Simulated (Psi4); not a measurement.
**CHFNSi: energy and gradient calculation**

CHFNSi, multiplicity 2, SMILES N#C[SiH]F, computed with TPSSh/def2-TZVPP, UKS (Psi4 1.11).

The geometry comes from this level: PBE0-D4/def2-TZVP.

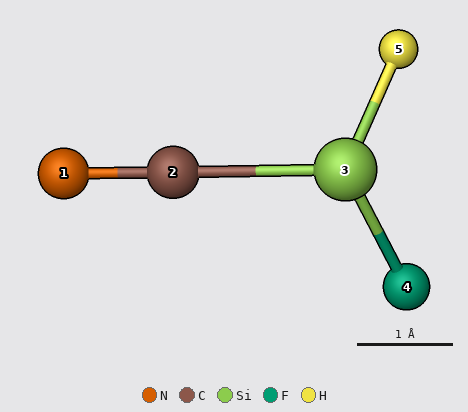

*The structure as given in the input (ball-and-stick view, seen on its broad side; atoms are numbered from 1 in the order of the input).*

## Input (chfnsi.py)
```python
import psi4

psi4.set_memory(1600000000)
psi4.set_num_threads(1)
psi4.set_output_file('psi4.out', False)

m = psi4.geometry("""
0 2
N      1.347400    -1.164000     1.391300
C      0.713800    -0.590000     0.616200
Si    -0.146100     0.297600    -0.743500
F     -1.590300    -0.347100    -0.917700
H     -0.274900     1.730000    -0.387600
units angstrom
symmetry c1
""")

options = {'basis': 'def2-TZVPP', 'reference': 'uks', 'scf_type': 'df', 'guess': 'sadno'}
psi4.set_options(options)

energy_value = psi4.gradient("tpssh")
print('gradient / Eh bohr^-1')
print(energy_value.np.round(6))
```

Hardware: 1 thread of AMD EPYC (Zen 3), 64 GiB of memory available, shared host.

Run as:
```bash
python chfnsi.py
```

## Output
```
Psi4 1.11 release

gradient() will perform analytic gradient computation.

   => Loading Basis Set <=

    Name: DEF2-TZVPP
    Role: ORBITAL
    Keyword: BASIS

         ---------------------------------------------------------
                                   SCF
                              UKS Reference
                        1 Threads,   1525 MiB Core
         ---------------------------------------------------------

  ==> Geometry <==

    Molecular point group: c1
    Full point group: C1

    Geometry (in Angstrom), charge = 0, multiplicity = 2:

       Center              X                  Y                   Z               Mass
    ------------   -----------------  -----------------  -----------------  -----------------
         N            1.443962547199    -0.894970836370     1.550105709956    14.003074004430
         C            0.810362547199    -0.320970836370     0.775005709956    12.000000000000
         SI          -0.049537452801     0.566629163630    -0.584694290044    27.976926534650
         F           -1.493737452801    -0.078070836370    -0.758894290044    18.998403162730
         H           -0.178337452801     1.999029163630    -0.228794290044     1.007825032230

  Running in c1 symmetry.

  Rotational constants: A =      0.72231  B =      0.11665  C =      0.10200 [cm^-1]
  Rotational constants: A =  21654.16543  B =   3497.17110  C =   3057.91413 [MHz]
  Nuclear repulsion =  130.764801251187777

  Charge       = 0
  Multiplicity = 2
  Electrons    = 37
  Nalpha       = 19
  Nbeta        = 18

  ==> Algorithm <==

  SCF Algorithm Type is DF.
  DIIS enabled.
  MOM disabled.
  Fractional occupation disabled.
  Guess Type is SADNO.
  Energy threshold   = 1.00e-08
  Density threshold  = 1.00e-08
  Integral threshold = 1.00e-12

  ==> Primary Basis <==

  Basis Set: DEF2-TZVPP
    Blend: DEF2-TZVPP
    Number of shells: 53
    Number of basis functions: 149
    Number of Cartesian functions: 171
    Spherical Harmonics?: true
    Max angular momentum: 3

  ==> DFT Potential <==

   => LibXC <=

    Version 7.1.2

   => Composite Functional: TPSSH <=

    TPSSh Hyb-GGA Exchange-Correlation Functional

    Deriv               =              1
    GGA                 =           TRUE
    Meta                =           TRUE

    Exchange Hybrid     =           TRUE
    MP2 Hybrid          =          FALSE

   => Exchange Functionals <=

    0.9000   Tao, Perdew, Staroverov & Scuseria

   => Exact (HF) Exchange <=

    0.1000               HF

   => Correlation Functionals <=

    1.0000   Tao, Perdew, Staroverov & Scuseria

   => LibXC Density Thresholds  <==

    XC_HYB_MGGA_XC_TPSSH:  1.00E-15

   => Molecular Quadrature <=

    Radial Scheme          =       TREUTLER
    Pruning Scheme         =           NONE
    Nuclear Scheme         =       TREUTLER

    Blocking Scheme        =         OCTREE
    BS radius alpha        =              1
    Pruning alpha          =              1
    Radial Points          =             75
    Spherical Points       =            302
    Total Points           =         108904
    Total Blocks           =            872
    Max Points             =            256
    Max Functions          =            145
    Weights Tolerance      =       1.00E-15

   => Loading Basis Set <=

    Name: (DEF2-TZVPP AUX)
    Role: JKFIT
    Keyword: DF_BASIS_SCF

  ==> Integral Setup <==

  DFHelper Memory: AOs need 0.065 GiB; user supplied 0.252 GiB.
  SCF_SUBTYPE=INCORE selected. In-core MEM_DF algorithm will be used.
  Using in-core AOs.

  ==> MemDFJK: Density-Fitted J/K Matrices <==

    J tasked:                   Yes
    K tasked:                   Yes
    wK tasked:                   No
    Memory [MiB]:               257
    Algorithm:                 Core
    Schwarz Cutoff:           1E-12
    Mask sparsity (%):       4.1440
    Fitting Condition:        1E-10

   => Auxiliary Basis Set <=

  Basis Set: (DEF2-TZVPP AUX)
    Blend: DEF2-UNIVERSAL-JKFIT
    Number of shells: 119
    Number of basis functions: 375
    Number of Cartesian functions: 450
    Spherical Harmonics?: true
    Max angular momentum: 4

  Cached 100.0% of DFT collocation blocks in 0.866 [GiB].

  Minimum eigenvalue in the overlap matrix is 4.9523489180E-04.
  Reciprocal condition number of the overlap matrix is 8.8747786477E-05.
    Using symmetric orthogonalization.

  ==> Pre-Iterations <==

   -------------------------------------------------------
    Irrep   Nso     Nmo     Nalpha   Nbeta   Ndocc  Nsocc
   -------------------------------------------------------
     A        149     149      19      18      18       1
   -------------------------------------------------------
    Total     149     149      19      18      18       1
   -------------------------------------------------------

  ==> Iterations <==

                           Total Energy        Delta E     RMS |[F,P]|

   @DF-UKS iter   1:  -481.76636209738319   -4.81766e+02   1.18413e-02 DIIS/ADIIS
   @DF-UKS iter   2:  -481.63245264165528    1.33909e-01   1.15183e-02 DIIS/ADIIS
   @DF-UKS iter   3:  -482.19349632506527   -5.61044e-01   8.60128e-03 DIIS/ADIIS
   @DF-UKS iter   4:  -482.83150759763322   -6.38011e-01   2.43997e-03 DIIS/ADIIS
   @DF-UKS iter   5:  -482.87922705940451   -4.77195e-02   1.36301e-03 DIIS/ADIIS
   @DF-UKS iter   6:  -482.89592740819063   -1.67003e-02   3.32701e-04 DIIS/ADIIS
   @DF-UKS iter   7:  -482.89672124463664   -7.93836e-04   8.87437e-05 DIIS
   @DF-UKS iter   8:  -482.89680038263475   -7.91380e-05   1.54251e-05 DIIS
   @DF-UKS iter   9:  -482.89680354392959   -3.16129e-06   3.59206e-06 DIIS
   @DF-UKS iter  10:  -482.89680383731212   -2.93383e-07   1.30950e-06 DIIS
   @DF-UKS iter  11:  -482.89680387834585   -4.10337e-08   4.68143e-07 DIIS
   @DF-UKS iter  12:  -482.89680388314918   -4.80333e-09   1.25581e-07 DIIS
   @DF-UKS iter  13:  -482.89680388355748   -4.08306e-10   4.77439e-08 DIIS
   @DF-UKS iter  14:  -482.89680388363348   -7.59997e-11   1.99178e-08 DIIS
   @DF-UKS iter  15:  -482.89680388365707   -2.35900e-11   7.42680e-09 DIIS
  Energy and wave function converged.

  ==> Post-Iterations <==

   Electrons on quadrature grid:
      Nalpha   =   18.9999995299 ; deviation = -4.701e-07
      Nbeta    =   17.9999989247 ; deviation = -1.075e-06
      Ntotal   =   36.9999984546 ; deviation = -1.545e-06

   @Spin Contamination Metric:   3.126195466E-03
   @S^2 Expected:                7.500000000E-01
   @S^2 Observed:                7.531261955E-01
   @S   Expected:                5.000000000E-01
   @S   Observed:                5.000000000E-01

    Orbital Energies [Eh]
    ---------------------

    Alpha Occupied:

       1A    -66.071794     2A    -24.631201     3A    -14.277636
       4A    -10.150929     5A     -5.298042     6A     -3.647893
       7A     -3.645826     8A     -3.643052     9A     -1.202034
      10A     -0.904632    11A     -0.607335    12A     -0.507198
      13A     -0.467507    14A     -0.456122    15A     -0.412663
      16A     -0.368637    17A     -0.356604    18A     -0.355024
      19A     -0.252909

    Alpha Virtual:

      20A     -0.075155    21A     -0.039493    22A      0.018499
      23A      0.036105    24A      0.060298    25A      0.097991
      26A      0.135623    27A      0.150064    28A      0.181982
      29A      0.223438    30A      0.236288    31A      0.251717
      32A      0.260238    33A      0.281937    34A      0.306619
      35A      0.333469    36A      0.357827    37A      0.403656
      38A      0.434317    39A      0.452746    40A      0.468375
      41A      0.490182    42A      0.549082    43A      0.610438
      44A      0.634804    45A      0.643408    46A      0.659158
      47A      0.720206    48A      0.742327    49A      0.771739
      50A      0.810052    51A      0.839025    52A      0.862382
      53A      0.917920    54A      0.927946    55A      0.952926
      56A      1.000635    57A      1.018528    58A      1.025360
      59A      1.045983    60A      1.118063    61A      1.153179
      62A      1.204777    63A      1.244234    64A      1.250961
      65A      1.260739    66A      1.287874    67A      1.326480
      68A      1.356391    69A      1.370333    70A      1.403090
      71A      1.475551    72A      1.499749    73A      1.519115
      74A      1.549362    75A      1.697124    76A      1.728595
      77A      1.741027    78A      1.935521    79A      2.025296
      80A      2.091776    81A      2.214655    82A      2.324887
      83A      2.359891    84A      2.403901    85A      2.447431
      86A      2.496989    87A      2.561004    88A      2.661857
      89A      2.662266    90A      2.743481    91A      2.838145
      92A      2.880541    93A      2.979749    94A      2.996939
      95A      3.013452    96A      3.053641    97A      3.198635
      98A      3.230755    99A      3.247885   100A      3.315323
     101A      3.375194   102A      3.404867   103A      3.411120
     104A      3.487352   105A      3.550491   106A      3.610480
     107A      3.652362   108A      3.804570   109A      3.923293
     110A      3.969821   111A      3.975548   112A      3.985512
     113A      4.042780   114A      4.142527   115A      4.394674
     116A      4.413207   117A      4.462339   118A      4.483823
     119A      4.495105   120A      4.542071   121A      4.624105
     122A      4.628915   123A      4.931883   124A      5.010570
     125A      5.089918   126A      5.150994   127A      5.474883
     128A      5.531632   129A      5.605703   130A      5.818220
     131A      6.065258   132A      6.394130   133A      6.767832
     134A      6.875393   135A      6.878741   136A      6.888878
     137A      6.909608   138A      6.957770   139A      6.992589
     140A      7.277299   141A      8.279605   142A      8.306263
     143A      8.558397   144A      8.595716   145A      8.866385
     146A     11.894152   147A     22.697786   148A     32.064292
     149A     56.994152

    Beta Occupied:

       1A    -66.068408     2A    -24.628833     3A    -14.275548
       4A    -10.150776     5A     -5.294137     6A     -3.643347
       7A     -3.640840     8A     -3.638299     9A     -1.197490
      10A     -0.901069    11A     -0.594567    12A     -0.502446
      13A     -0.461563    14A     -0.445573    15A     -0.404704
      16A     -0.360954    17A     -0.354066    18A     -0.350556

    Beta Virtual:

      19A     -0.151389    20A     -0.064507    21A     -0.020062
      22A      0.039944    23A      0.045763    24A      0.069190
      25A      0.108922    26A      0.146165    27A      0.175829
      28A      0.191945    29A      0.237743    30A      0.245728
      31A      0.257100    32A      0.277475    33A      0.293506
      34A      0.316001    35A      0.342106    36A      0.372116
      37A      0.408786    38A      0.442932    39A      0.462027
      40A      0.472173    41A      0.498632    42A      0.553157
      43A      0.615127    44A      0.641286    45A      0.647036
      46A      0.664916    47A      0.725556    48A      0.754408
      49A      0.782685    50A      0.824324    51A      0.853040
      52A      0.882073    53A      0.928954    54A      0.938783
      55A      0.967923    56A      1.016969    57A      1.032610
      58A      1.034678    59A      1.060571    60A      1.128026
      61A      1.171945    62A      1.211613    63A      1.256320
      64A      1.260864    65A      1.275637    66A      1.303058
      67A      1.334798    68A      1.362565    69A      1.380699
      70A      1.422360    71A      1.482242    72A      1.508735
      73A      1.524743    74A      1.569053    75A      1.707753
      76A      1.734321    77A      1.747969    78A      1.938867
      79A      2.030255    80A      2.097424    81A      2.219626
      82A      2.331367    83A      2.367312    84A      2.409224
      85A      2.454092    86A      2.503881    87A      2.565322
      88A      2.662596    89A      2.662851    90A      2.768618
      91A      2.844440    92A      2.889402    93A      2.980237
      94A      2.997934    95A      3.016628    96A      3.060421
      97A      3.207351    98A      3.234677    99A      3.254087
     100A      3.325193   101A      3.390110   102A      3.415835
     103A      3.422041   104A      3.497653   105A      3.608067
     106A      3.628890   107A      3.728400   108A      3.851550
     109A      3.928933   110A      3.977997   111A      3.981116
     112A      4.006291   113A      4.063894   114A      4.147290
     115A      4.405337   116A      4.423058   117A      4.477898
     118A      4.495237   119A      4.510864   120A      4.583039
     121A      4.630254   122A      4.635012   123A      4.943850
     124A      5.018815   125A      5.104489   126A      5.162004
     127A      5.481200   128A      5.537856   129A      5.611811
     130A      5.823004   131A      6.082531   132A      6.403431
     133A      6.789898   134A      6.879631   135A      6.883422
     136A      6.893348   137A      6.914004   138A      6.963224
     139A      6.996393   140A      7.284409   141A      8.286217
     142A      8.312949   143A      8.566794   144A      8.599689
     145A      8.873276   146A     11.906540   147A     22.698617
     148A     32.066940   149A     56.996837

    Final Occupation by Irrep:
              A
    DOCC [    18 ]
    SOCC [     1 ]
    NA   [    19 ]
    NB   [    18 ]

  @DF-UKS Final Energy:  -482.89680388365707

   => Energetics <=

    Nuclear Repulsion Energy =            130.7648012511877766
    One-Electron Energy =                -925.9459913557799382
    Two-Electron Energy =                 352.1297325836280834
    DFT Exchange-Correlation Energy =     -39.8453463626930144
    Empirical Dispersion Energy =           0.0000000000000000
    VV10 Nonlocal Energy =                  0.0000000000000000
    Total Energy =                       -482.8968038836570713

  UHF NO Occupations:
  HONO-2 :   17  A 1.9997016
  HONO-1 :   18  A 1.9989351
  HONO-0 :   19  A 1.0000000
  LUNO+0 :   20  A 0.0010649
  LUNO+1 :   21  A 0.0002984
  LUNO+2 :   22  A 0.0000848
  LUNO+3 :   23  A 0.0000655

Computation Completed

Properties will be evaluated at   0.000000,   0.000000,   0.000000 [a0]

Properties computed using the SCF density matrix

 Multipole Moments:

 ------------------------------------------------------------------------------------
     Multipole            Electronic (a.u.)      Nuclear  (a.u.)        Total (a.u.)
 ------------------------------------------------------------------------------------

 L = 1.  Multiply by 2.5417464519 to convert [e a0] to [Debye]
 Dipole X            :         -1.4920509            1.2366637           -0.2553872
 Dipole Y            :         -1.1697822            1.9626300            0.7928478
 Dipole Z            :         -1.2801330            0.4841691           -0.7959639
 Magnitude           :                                                    1.1521236

 ------------------------------------------------------------------------------------

	total time  =         45 seconds =       0.75 minutes

         ------------------------------------------------------------
                                   SCF GRAD
         ------------------------------------------------------------

  ==> Geometry <==

    Molecular point group: c1
    Full point group: C1

    Geometry (in Angstrom), charge = 0, multiplicity = 2:

       Center              X                  Y                   Z               Mass
    ------------   -----------------  -----------------  -----------------  -----------------
         N            1.443962547199    -0.894970836370     1.550105709956    14.003074004430
         C            0.810362547199    -0.320970836370     0.775005709956    12.000000000000
         SI          -0.049537452801     0.566629163630    -0.584694290044    27.976926534650
         F           -1.493737452801    -0.078070836370    -0.758894290044    18.998403162730
         H           -0.178337452801     1.999029163630    -0.228794290044     1.007825032230

  Nuclear repulsion =  130.764801251187777

  ==> Basis Set <==

  Basis Set: DEF2-TZVPP
    Blend: DEF2-TZVPP
    Number of shells: 53
    Number of basis functions: 149
    Number of Cartesian functions: 171
    Spherical Harmonics?: true
    Max angular momentum: 3

  ==> DFJKGrad: Density-Fitted SCF Gradients <==

    Gradient:                    1
    J tasked:                  Yes
    K tasked:                  Yes
    wK tasked:                  No
    Integrals threads:           1
    Memory [MiB]:             1144
    Schwarz Cutoff:          1E-12
    Fitting Condition:       1E-10

   => Auxiliary Basis Set <=

  Basis Set: (DEF2-TZVPP AUX)
    Blend: DEF2-UNIVERSAL-JKFIT
    Number of shells: 119
    Number of basis functions: 375
    Number of Cartesian functions: 450
    Spherical Harmonics?: true
    Max angular momentum: 4

  ==> DFT Potential <==

   => LibXC <=

    Version 7.1.2

   => Composite Functional: TPSSH <=

    TPSSh Hyb-GGA Exchange-Correlation Functional

    Deriv               =              1
    GGA                 =           TRUE
    Meta                =           TRUE

    Exchange Hybrid     =           TRUE
    MP2 Hybrid          =          FALSE

   => Exchange Functionals <=

    0.9000   Tao, Perdew, Staroverov & Scuseria

   => Exact (HF) Exchange <=

    0.1000               HF

   => Correlation Functionals <=

    1.0000   Tao, Perdew, Staroverov & Scuseria

   => LibXC Density Thresholds  <==

    XC_HYB_MGGA_XC_TPSSH:  1.00E-15

   => Molecular Quadrature <=

    Radial Scheme          =       TREUTLER
    Pruning Scheme         =           NONE
    Nuclear Scheme         =       TREUTLER

    Blocking Scheme        =         OCTREE
    BS radius alpha        =              1
    Pruning alpha          =              1
    Radial Points          =             75
    Spherical Points       =            302
    Total Points           =         108904
    Total Blocks           =            872
    Max Points             =            256
    Max Functions          =            145
    Weights Tolerance      =       1.00E-15

  -Total Gradient:
     Atom            X                  Y                   Z
    ------   -----------------  -----------------  -----------------
       1       -0.006838901923     0.006244707899    -0.008379534634
       2        0.006119011348    -0.005633600965     0.007160397287
       3       -0.004185481018    -0.003375638510     0.000693252296
       4        0.004987534200     0.002001527964     0.000512024753
       5        0.000114650098     0.000909323084     0.000045745339

	total time  =          6 seconds =       0.10 minutes
```

## Key numbers

| quantity | value |
| --- | --- |
| outcome | converged |
| total energy | −482.896804 hartree |
| basis functions | 149 |
| largest force | 0.642 eV/Å |
| ⟨S²⟩ | 0.753 |
| dipole moment | 2.93 D |
| wall time | 53 s |
| peak memory | 1.1 GiB |
